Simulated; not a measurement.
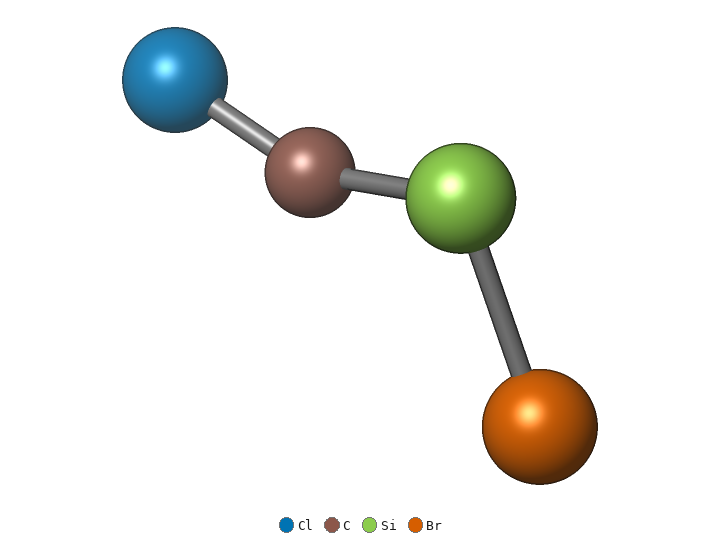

Computed geometry: PBE0-D4/def2-TZVP optimisation. No frequency run is at hand to confirm it as a minimum. Level of theory: RKS PBE0-D4/def2-TZVPP.

### Estimate the HOMO–LUMO gap.

2.70 eV.

### What is the HOMO energy (Kohn–Sham orbital)?

−6.54 eV.

Timing: a run of the PBE0-D4/def2-TZVPP calculation behind this (4 atoms in its input) took 3.6 s of wall time on 2 threads of Intel Xeon Platinum 8259CL. The host was shared, and the program was a development build.
